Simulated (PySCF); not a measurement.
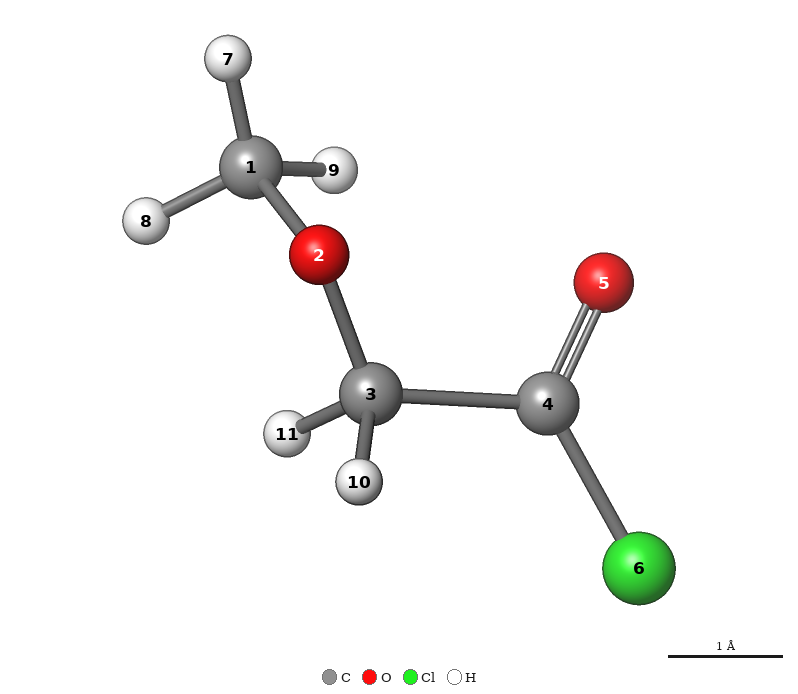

Numbered structure. Geometry: a distorted geometry made from a computed GFN2-xTB structure, not a minimum.

List the bonds and their lengths.

```csv
bond,length (Å),order
C1–O2,1.406,single
C1–H7,1.031,single
C1–H8,1.095,single
C1–H9,1.213,single
O2–C3,1.363,single
C3–C4,1.634,single
C3–H10,1.134,single
C3–H11,1.172,single
C4–O5,1.216,double
C4–Cl6,1.673,single
```

Run time: the PBE0/pcSseg-1 NMR shielding run behind this (11 atoms in its input) took 11 s (wall time) on one thread (processor not recorded).
